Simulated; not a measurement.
# Run report: C2H8OSi, single-point calculation

The run: single-point calculation of C2H8OSi. Method and program: RKS HSE06-d3bjatm/aug-cc-pVDZ.

The geometry comes from this level: PBE0-D4/def2-SVP.

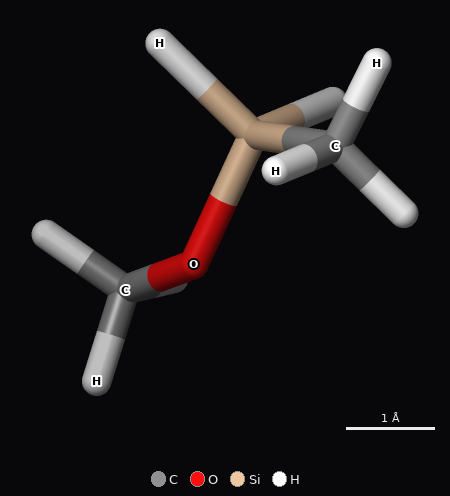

Figure 1. The structure (stick view, seen at a tilt). Bond lengths as drawn: C–H 1.10 to 1.11 Å, C–O 1.40 Å, C–Si 1.86 Å, H–Si 1.50 Å and O–Si 1.67 Å.

The input
```yaml
crystal:
  periodic: [true, true, true]
  atoms:
    - {symbol: C, position_ang: [-0.586646, 1.968378, -0.463604]}
    - {symbol: C, position_ang: [0.090024, -2.136278, 0.113926]}
    - {symbol: O, position_ang: [-0.354147, -0.856717, -0.230706]}
    - {symbol: Si, position_ang: [0.384738, 0.554793, 0.261391]}
    - {symbol: H, position_ang: [0.405492, 0.623799, 1.760047]}
    - {symbol: H, position_ang: [1.808312, 0.575998, -0.212039]}
    - {symbol: H, position_ang: [-0.143625, 2.933453, -0.172047]}
    - {symbol: H, position_ang: [-1.628198, 1.944846, -0.109202]}
    - {symbol: H, position_ang: [-0.594971, 1.909541, -1.562447]}
    - {symbol: H, position_ang: [1.119136, -2.332045, -0.242625]}
    - {symbol: H, position_ang: [-0.573976, -2.881819, -0.350299]}
    - {symbol: H, position_ang: [0.073848, -2.303939, 1.207585]}
basis:
  gaussian: {orbitals: aug-cc-pVDZ}
hamiltonian: {xc: {name: HSE06}, dispersion: d3bjatm, pseudopotentials: {relativity: scalar}}
scf: {lower_state_search: off}
```

Machine: 2 threads of Intel Xeon @ 2.90GHz, 108 GiB of memory available, shared host.

Launch command:
```bash
dft run in.yaml --threads 2 --pin off --events-out ev --progress --plain --max-ram 4352MiB
```

The program's output
```
Error: YAML parse error: error: line 2 column 3: crystal: missing field `lattice` (a structure is typed as `lattice` and `atoms`, a molecule's as `atoms` in Å alone, or read from a run's directory, `checkpoint`)
 --> <input>:2:3
  |
1 | crystal:
2 |   periodic: [true, true, true]
  |   ^ crystal: missing field `lattice` (a structure is typed as `lattice` and `atoms`, a molecule's as `atoms` in Å alone, or read from a run's directory, `checkpoint`)
3 |   atoms:
4 |     - {symbol: C, position_ang: [-0.586646, 1.968378, -0.463604]}
  |
```

Outcome

| quantity | value |
| --- | --- |
| outcome | refused by the program |

What went wrong

This input holds a deliberate fault: periodic. The program refused the input: “YAML parse error: error: line 2 column 3: crystal: missing field `lattice` (a structure is typed as `lattice` and `atoms`, a molecule's as `atoms` in Å alone, or read from a run's directory, `checkpoint`) --> <input>:2:3 | 1 | crystal: 2 | periodic: [true, true, true] | ^ crystal: missing field `lattice` (a structure …”

Time and hardware: the run behind this (12 atoms in its input) lasted 0.05 s of wall time on 2 threads of Intel Xeon Platinum 8375C. The machine was shared, so the time is rough. The program was a development build.
